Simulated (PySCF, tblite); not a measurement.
# C5H9GaS2Si: geometry, infrared bands and NMR shifts

Wanted: the infrared bands and NMR shifts of C5H9GaS2Si (`[SiH3]S[CH2][GaH][c]1cccs1`), by calculation.

Computed with tblite 0.8.0 and PySCF 2.14.0, with density-fitted response routines of our own, on a single molecule in the gas phase. Atoms count from 0, in the outputs and in this text.

## Step 1: Starting geometry

18 atoms, charge 0, multiplicity 1; geometry from: force field or distance geometry start.

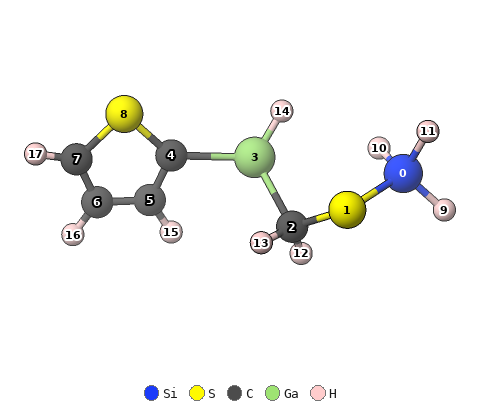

As it starts; silicon blue, sulfur yellow, carbon dark grey, gallium green, hydrogen pink, atoms numbered.

## Step 2: Geometry optimisation with GFN2-xTB

The job: settings as JSON, then the geometry in Å.

```
{"job": {"kind": "relax", "xc": "GFN2-xTB", "basis": "xTB"}, "charge": 0, "multiplicity": 1}
Si    -4.271000    -0.159100     0.152400
S     -2.829400     1.323500     0.723100
C     -1.385700     1.140600    -0.326100
Ga    -0.422700    -0.762400     0.061900
C      1.729000    -0.648400     0.364000
C      2.304300     0.044400    -0.674400
C      3.663500     0.171200    -0.558900
C      4.181300    -0.420800     0.572300
S      2.928100    -1.177800     1.533200
H     -5.319700     0.393200    -0.745800
H     -3.636200    -1.343000    -0.441200
H     -4.929700    -0.627700     1.410500
H     -1.599700     1.263400    -1.403000
H     -0.592100     1.841700    -0.000300
H     -1.137500    -1.774500     0.691600
H      1.765300     0.480700    -1.523700
H      4.307300     0.693900    -1.279400
H      5.236100    -0.432600     0.825500
```

The run is started by

```bash
$ OMP_NUM_THREADS=1 python probes_run.py task.json out
```

This one command runs all jobs of the session in turn.

Log:

```text
step      E/eV     max force
  0    -670.43833    4.030
  1    -670.85655    1.544
  2    -670.99710    0.737
  3    -671.04144    0.744
  4    -671.07746    0.833
  5    -671.11726    0.789
  6    -671.15236    0.515
  7    -671.17345    0.321
  8    -671.18346    0.294
  9    -671.19187    0.279
 10    -671.20266    0.336
 11    -671.21347    0.376
 12    -671.22279    0.280
 13    -671.23049    0.205
 14    -671.23806    0.242
 15    -671.24673    0.232
 16    -671.25592    0.273
 17    -671.26355    0.252
 18    -671.26861    0.184
 19    -671.27254    0.141
 20    -671.27678    0.246
 21    -671.28173    0.302
 22    -671.28733    0.258
 23    -671.29291    0.190
 24    -671.29795    0.174
 25    -671.30273    0.199
 26    -671.30734    0.188
 27    -671.31071    0.103
 28    -671.31308    0.112
 29    -671.31539    0.145
 30    -671.31803    0.206
 31    -671.32084    0.207
 32    -671.32329    0.142
 33    -671.32520    0.094
 34    -671.32696    0.127
 35    -671.32904    0.115
 36    -671.33141    0.128
 37    -671.33407    0.159
 38    -671.33729    0.185
 39    -671.34116    0.221
 40    -671.34507    0.202
 41    -671.34804    0.114
 42    -671.34985    0.104
 43    -671.35113    0.102
 44    -671.35232    0.081
 45    -671.35356    0.091
 46    -671.35483    0.094
 47    -671.35613    0.085
 48    -671.35737    0.100
 49    -671.35834    0.083
 50    -671.35892    0.060
 51    -671.35923    0.038
 52    -671.35945    0.036
 53    -671.35972    0.035
 54    -671.36000    0.037
 55    -671.36040    0.047
 56    -671.36094    0.056
 57    -671.36165    0.062
 58    -671.36249    0.071
 59    -671.36343    0.096
 60    -671.36457    0.102
 61    -671.36619    0.115
 62    -671.36860    0.140
 63    -671.37187    0.137
 64    -671.37564    0.129
 65    -671.37931    0.174
 66    -671.38296    0.182
 67    -671.38629    0.176
 68    -671.38646    0.126
 69    -671.38889    0.075
 70    -671.38945    0.071
 71    -671.38996    0.051
 72    -671.39066    0.069
 73    -671.39128    0.070
 74    -671.39176    0.056
 75    -671.39203    0.031
 76    -671.39231    0.049
 77    -671.39275    0.068
 78    -671.39350    0.082
 79    -671.39457    0.086
 80    -671.39588    0.081
 81    -671.39742    0.086
 82    -671.39913    0.084
 83    -671.40080    0.096
 84    -671.40229    0.111
 85    -671.40360    0.120
 86    -671.40578    0.106
 87    -671.41059    0.164
 88    -671.41586    0.171
 89    -671.42270    0.258
 90    -671.42940    0.156
 91    -671.43312    0.334
 92    -671.44037    0.153
 93    -671.44610    0.189
 94    -671.45138    0.371
 95    -671.45952    0.262
 96    -671.46499    0.180
 97    -671.46756    0.320
 98    -671.47545    0.108
 99    -671.47791    0.129
100    -671.48138    0.115
101    -671.48286    0.111
102    -671.48479    0.106
103    -671.48719    0.096
104    -671.48942    0.114
105    -671.49118    0.103
106    -671.49271    0.094
107    -671.49411    0.088
108    -671.49555    0.124
109    -671.49709    0.081
110    -671.49845    0.094
111    -671.49960    0.086
112    -671.50051    0.090
113    -671.50138    0.083
114    -671.50211    0.079
115    -671.50286    0.057
116    -671.50362    0.061
117    -671.50411    0.061
118    -671.50465    0.057
119    -671.50535    0.046
120    -671.50576    0.044
121    -671.50607    0.038
122    -671.50631    0.035
123    -671.50656    0.038
124    -671.50683    0.041
125    -671.50711    0.042
126    -671.50749    0.042
127    -671.50789    0.039
128    -671.50826    0.039
129    -671.50858    0.044
130    -671.50886    0.042
131    -671.50915    0.051
132    -671.50946    0.047
133    -671.50982    0.060
134    -671.51025    0.056
135    -671.51071    0.053
136    -671.51111    0.054
137    -671.51145    0.055
138    -671.51175    0.041
139    -671.51202    0.040
140    -671.51222    0.032
141    -671.51234    0.023
142    -671.51243    0.024
143    -671.51251    0.018
144    -671.51257    0.015
145    -671.51264    0.018
146    -671.51273    0.022
147    -671.51290    0.033
148    -671.51317    0.041
149    -671.51348    0.037
150    -671.51374    0.031
151    -671.51394    0.037
152    -671.51418    0.039
153    -671.51454    0.050
154    -671.51503    0.048
155    -671.51546    0.040
156    -671.51576    0.028
157    -671.51593    0.029
158    -671.51600    0.030
159    -671.51610    0.016
160    -671.51615    0.013
161    -671.51621    0.013
162    -671.51628    0.014
163    -671.51633    0.013
164    -671.51636    0.012
165    -671.51639    0.011
166    -671.51641    0.011
167    -671.51643    0.010
168    -671.51645    0.006
```

Along the way: (not every step is listed)

| step | energy from step 0 (eV) | largest force (eV/Å) |
| --- | --- | --- |
| 0 | 0.0000 | 4.0300 |
| 1 | -0.4182 | 1.5445 |
| 2 | -0.5588 | 0.7368 |
| 3 | -0.6031 | 0.7437 |
| 4 | -0.6391 | 0.8328 |
| 5 | -0.6789 | 0.7889 |
| 6 | -0.7140 | 0.5147 |
| 7 | -0.7351 | 0.3207 |
| 8 | -0.7451 | 0.2945 |
| 23 | -0.8546 | 0.1902 |
| 38 | -0.8990 | 0.1848 |
| 53 | -0.9214 | 0.0347 |
| 68 | -0.9481 | 0.1260 |
| 83 | -0.9625 | 0.0965 |
| 98 | -1.0371 | 0.1079 |
| 113 | -1.0631 | 0.0831 |
| 128 | -1.0699 | 0.0389 |
| 143 | -1.0742 | 0.0178 |
| 158 | -1.0777 | 0.0305 |
| 163 | -1.0780 | 0.0130 |
| 164 | -1.0780 | 0.0115 |
| 165 | -1.0781 | 0.0106 |
| 166 | -1.0781 | 0.0108 |
| 167 | -1.0781 | 0.0103 |
| 168 | -1.0781 | 0.0064 |

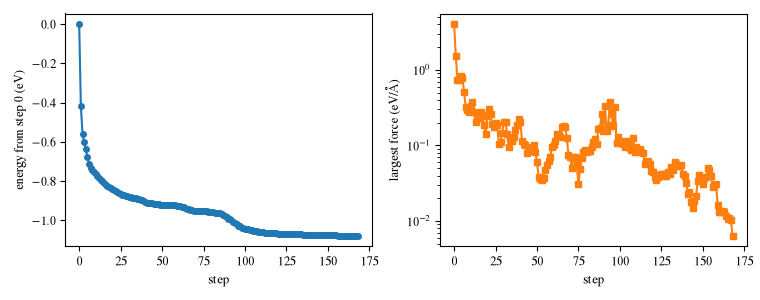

Energy and force, step by step.

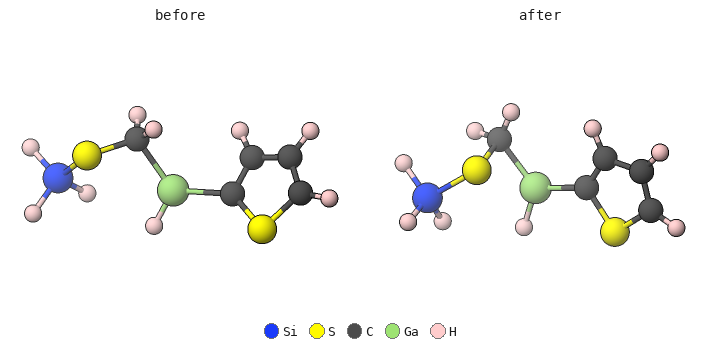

Before and after, at one scale.

Distances of close pairs at the start and the end, largest changes first:

| bond | before (Å) | after (Å) | change (Å) |
| --- | --- | --- | --- |
| S1–Ga3 | 3.253 | 2.493 | -0.760 |
| Ga3–C4 | 2.176 | 1.977 | -0.199 |
| C2–Ga3 | 2.168 | 2.002 | -0.166 |
| Ga3–H14 | 1.390 | 1.555 | +0.165 |
| S1–C2 | 1.794 | 1.885 | +0.091 |
| Si0–H11 | 1.495 | 1.453 | -0.042 |
| C5–C6 | 1.370 | 1.412 | +0.042 |
| C7–S8 | 1.751 | 1.718 | -0.034 |

The end geometry stands in the next job.

## Step 3: Vibrational analysis with GFN2-xTB

The job: settings as JSON, then the geometry in Å.

```
{"job": {"kind": "ir", "xc": "GFN2-xTB", "basis": "xTB"}, "charge": 0, "multiplicity": 1}
Si    -3.749920    -0.093873     0.773057
S     -1.872023     0.963476     0.586666
C     -1.579566     0.710976    -1.258760
Ga    -0.442370    -0.758192    -0.512271
C      1.473632    -0.429738    -0.154447
C      2.281722     0.650969    -0.380690
C      3.612202     0.466454     0.053421
C      3.812461    -0.758253     0.603603
S      2.380236    -1.706331     0.604947
H     -4.637967     0.646723    -0.119404
H     -3.605192    -1.485169     0.344478
H     -4.052028     0.070751     2.184986
H     -2.548376     0.650422    -1.753234
H     -1.067420     1.618670    -1.589118
H     -1.034536    -2.143167    -0.126724
H      1.924431     1.556981    -0.847830
H      4.381782     1.212865    -0.041327
H      4.714175    -1.167249     1.014326
```

Log:

```text
mode    cm-1     km/mol
  1      15.3      0.24
  2      29.5      0.91
  3      40.7      1.76
  4      81.2      0.38
  5      93.2      2.09
  6     120.1      0.81
  7     127.2      1.00
  8     177.1     40.25
  9     207.5      4.54
 10     277.0     20.41
 11     375.6     60.11
 12     413.2     18.05
 13     476.6    100.69
 14     498.6     85.53
 15     519.5     21.14
 16     529.9      0.19
 17     537.2     29.36
 18     572.8     61.18
 19     609.0     78.83
 20     618.2    173.78
 21     638.9     41.65
 22     710.5    148.85
 23     725.6     16.22
 24     741.9     16.18
 25     754.6    270.43
 26     766.6    310.81
 27     802.6      3.24
 28     841.4     15.49
 29     845.5      0.69
 30     898.8     23.19
 31     982.7      6.75
 32    1034.8      4.84
 33    1070.1      0.67
 34    1082.6      0.76
 35    1172.4      8.51
 36    1316.4      2.14
 37    1393.2      0.49
 38    1418.7     21.18
 39    1526.1      8.84
 40    1675.9    321.35
 41    2255.5    173.57
 42    2288.6    157.06
 43    2357.5    178.38
 44    2929.8      6.76
 45    2958.4     31.29
 46    3067.4     17.90
 47    3116.9     28.01
 48    3160.4     10.00
```

Which atoms move in the most intense modes:

| cm⁻¹ | km/mol | atoms |
| --- | --- | --- |
| 618 | 173.8 | H14 55 %, S8 12 % |
| 710 | 148.8 | H11 59 %, H9 20 %, H10 17 % |
| 755 | 270.4 | H9 34 %, H11 29 %, H10 29 % |
| 767 | 310.8 | H9 46 %, H10 42 % |
| 1676 | 321.4 | H14 98 % |
| 2256 | 173.6 | H10 95 % |
| 2289 | 157.1 | H9 96 % |
| 2358 | 178.4 | H11 96 % |

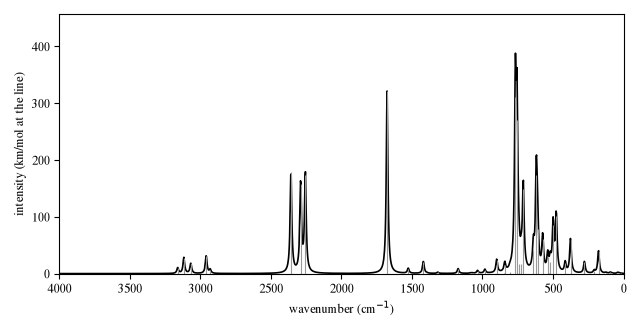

The infrared spectrum from these modes, unscaled. Lines are broadened to a width of 14 cm⁻¹ (Lorentzian).

## Step 4: Nuclear shieldings: PBE0/pcSseg-1

Same as in step 3 but for these lines:

```diff
@@ -1,2 +1,2 @@
-{"job": {"kind": "ir", "xc": "GFN2-xTB", "basis": "xTB"}, "charge": 0, "multiplicity": 1}
+{"job": {"kind": "nmr", "xc": "PBE0", "basis": "pcSseg-1"}, "charge": 0, "multiplicity": 1}
 Si    -3.749920    -0.093873     0.773057
```

Level: GIAO PBE0/pcSseg-1 NMR shielding, non-relativistic, gas phase.

Log:

```text
coarse grid: 74608 points
cycle   1  E = -3205.4073179026  dE =  6.548e-01  |g| = 1.013e+00  |ddm| = 4.338e+00
cycle   2  E = -3205.3240129528  dE =  8.330e-02  |g| = 1.218e+00  |ddm| = 1.348e+00
cycle   3  E = -3205.5021601012  dE = -1.781e-01  |g| = 1.476e-01  |ddm| = 9.449e-01
cycle   4  E = -3205.5065998068  dE = -4.440e-03  |g| = 8.315e-02  |ddm| = 2.662e-01
cycle   5  E = -3205.5083516139  dE = -1.752e-03  |g| = 1.192e-02  |ddm| = 9.348e-02
cycle   6  E = -3205.5083830747  dE = -3.146e-05  |g| = 5.014e-03  |ddm| = 1.779e-02
cycle   7  E = -3205.5083888809  dE = -5.806e-06  |g| = 1.731e-03  |ddm| = 5.876e-03
final grid: 153096 points
cycle   8  E = -3205.5084772187  dE =  2.128e-06  |g| = 3.287e-03  |ddm| = 4.782e-03
cycle   9  E = -3205.5084678658  dE =  9.353e-06  |g| = 6.663e-03  |ddm| = 9.235e-03
cycle  10  E = -3205.5084801786  dE = -1.231e-05  |g| = 2.607e-04  |ddm| = 6.343e-03
cycle  11  E = -3205.5084801968  dE = -1.820e-08  |g| = 4.821e-05  |ddm| = 3.370e-04
cycle  12  E = -3205.5084801973  dE = -5.011e-10  |g| = 8.389e-06  |ddm| = 6.227e-05
converged SCF energy = -3205.5084801973

GIAO shielding tensors (ppm)
atom      isotropic    diamagn.    paramagn.     s11        s22        s33       span
  0 Si     391.336     879.774    -488.438    343.053    377.741    453.212    110.159
  1 S      808.901    1059.755    -250.854    660.969    823.471    942.261    281.292
  2 C      174.161     259.527     -85.366    148.296    176.300    197.886     49.590
  3 Ga    1524.564    2637.672   -1113.108   1322.066   1414.233   1837.392    515.327
  4 C       36.311     259.729    -223.418    -43.395      4.948    147.381    190.776
  5 C       48.203     250.552    -202.348    -41.832     41.460    144.981    186.813
  6 C       55.576     254.426    -198.850    -27.991     43.735    150.985    178.975
  7 C       45.248     265.565    -220.317    -43.239     33.591    145.393    188.632
  8 S      225.906    1057.666    -831.760     49.254    248.697    379.766    330.511
  9 H       27.187      28.721      -1.534     22.578     25.215     33.767     11.188
 10 H       27.114      28.806      -1.692     21.901     27.446     31.996     10.095
 11 H       27.064      28.612      -1.547     22.998     24.049     34.146     11.148
 12 H       29.980      33.170      -3.190     23.894     27.740     38.307     14.414
 13 H       29.273      33.491      -4.218     24.512     24.919     38.387     13.875
 14 H       26.956      29.573      -2.617     18.696     23.918     38.255     19.560
 15 H       24.219      32.962      -8.743     19.408     23.719     29.531     10.123
 16 H       24.313      29.930      -5.617     20.906     25.110     26.924      6.018
 17 H       24.164      30.378      -6.215     21.218     23.274     28.000      6.782
```

It took 1.8 min on 1 thread of Arm Neoverse N1, shared host; peak memory 1.1 GiB.

The references, computed at this level on geometries of the same kind, shield at (ppm): 1H TMS 31.72, 13C TMS 186.9, 29Si TMS 349.2, 33S CS2 504. Their shielding less the atom's gives the shift. The references are single molecules in the gas phase. Atoms listed in one row are averaged.

| atoms | environment | σ (ppm) | δ (ppm) |
| --- | --- | --- | --- |
| C4 | substituted aromatic carbon next to the ring sulfur | 36.3 | 150.6 |
| C7 | aromatic CH next to the ring sulfur | 45.2 | 141.7 |
| C5 | aromatic CH | 48.2 | 138.7 |
| C6 | aromatic CH | 55.6 | 131.3 |
| C2 | sp3 CH2 bonded to Ga and S | 174.2 | 12.8 |
| H17 | hydrogen on an aromatic CH next to the ring sulfur | 24.16 | 7.55 |
| H15 | hydrogen on an aromatic CH | 24.22 | 7.50 |
| H16 | hydrogen on an aromatic CH | 24.31 | 7.40 |
| H14 |  | 26.96 | 4.76 |
| H9, H10, H11 | hydrogen on a silicon bonded to S | 27.12 | 4.60 |
| H12, H13 | hydrogen on an sp3 CH2 bonded to Ga and S | 29.63 | 2.09 |
| Si0 | silicon bonded to S, 3 H | 391.3 | -42.2 |
| S8 | aromatic ring sulfur | 226 | 278 |
| S1 |  | 809 | -305 |
| Ga3 |  | 1525 | – |

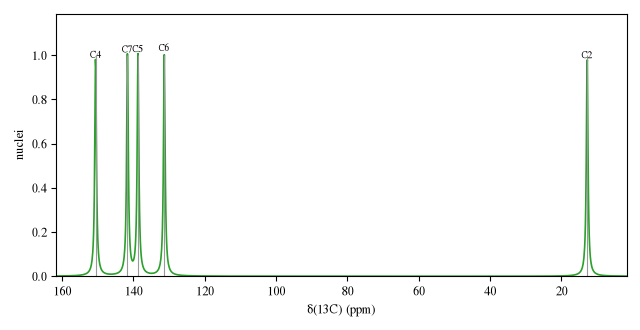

13C lines at the computed shifts, without couplings. Lines are broadened to a width of 0.55 ppm (Lorentzian).

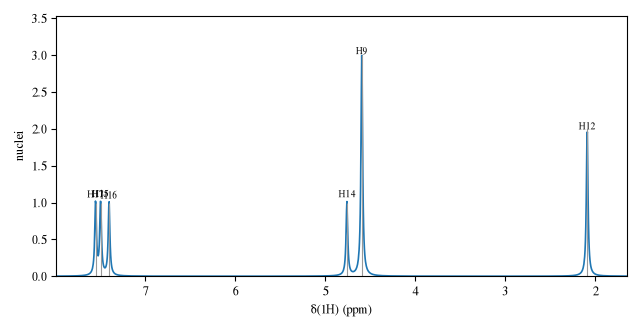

1H lines at the computed shifts, without couplings. Lines are broadened to a width of 0.02 ppm (Lorentzian).

Charges from the same density, by scheme (e):

| atoms | Mulliken | IAO | Hirshfeld | ESP fit |
| --- | --- | --- | --- | --- |
| Si0 | 0.48 | 0.56 | 0.32 | 0.33 |
| S1 | -0.31 | -0.08 | -0.03 | -0.18 |
| C2 | -0.63 | -0.61 | -0.19 | -0.66 |
| Ga3 | 0.84 | 0.51 | 0.32 | 0.56 |
| C4 | -0.66 | -0.42 | -0.17 | -0.27 |
| C5 | -0.05 | -0.17 | -0.08 | -0.02 |
| C6 | -0.05 | -0.19 | -0.08 | -0.31 |
| C7 | -0.28 | -0.32 | -0.09 | -0.15 |
| S8 | 0.26 | 0.35 | 0.09 | 0.01 |

ESP fit charges:

Si0 0.33; S1 -0.18; C2 -0.66; Ga3 0.56; C4 -0.27; C5 -0.02; C6 -0.31; C7 -0.15; S8 0.01; H9 -0.04; H10 -0.04; H11 -0.03; H12 0.22; H13 0.25; H14 -0.18; H15 0.13; H16 0.19; H17 0.19

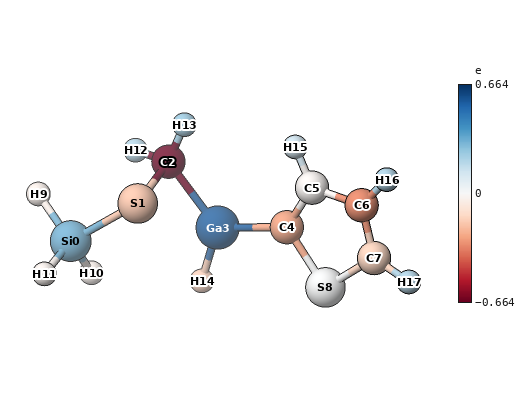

ESP fit charges, as colours on the atoms.

Mayer bond orders: Si0–S1 0.88, S1–C2 0.90, C2–Ga3 0.72, Ga3–C4 0.70, C4–C5 1.57, C5–C6 1.29, C6–C7 1.56, C7–S8 1.19, S8–C4 1.16.

Ring of atoms C4, C5, C6, C7, S8: NICS(0) -12.8, NICS(1) -12.1, NICS(1)zz -28.8 ppm (means of both faces).

## Step 5: What came out

| quantity | value |
| --- | --- |
| strongest single infrared mode (GFN2-xTB) | 1676 cm⁻¹, 321 km/mol |
| zero-point energy (GFN2-xTB) | 69.8 kcal/mol |
| 13C shifts against TMS (PBE0/pcSseg-1) | 150.6, 141.7, 138.7, 131.3, 12.8 ppm |
| 1H shifts against TMS (PBE0/pcSseg-1, means over atoms taken as alike) | 7.55, 7.50, 7.40, 4.76, 4.60, 2.09 ppm |
| 29Si shifts against TMS (PBE0/pcSseg-1) | -42.2 ppm |
| 33S shifts against CS2 (PBE0/pcSseg-1) | 278, -305 ppm |
| shieldings of Ga (PBE0/pcSseg-1) | Ga3 1524.6 ppm |

**Reading.** Relaxing lowered the energy by 1.078 eV in 168 steps; the close pair that moved most is S1–Ga3, from 3.253 to 2.493 Å. All 48 modes are real, so the xTB geometry is a minimum. The strongest single mode, at 1676 cm⁻¹, moves mainly H14. Unscaled tight-binding wavenumbers are off by several per cent, some by more. Its intensities can rank the bands wrongly. At PBE0/pcSseg-1: Shielding is most anisotropic at Ga3 (span 515 ppm, paramagnetic term -1113 ppm). NICS(1)zz of -29 ppm above the planar ring from C4 marks a diatropic (aromatic) ring current. Spin-orbit coupling is left out, which matters for shieldings and couplings at and beside the heavy atoms.
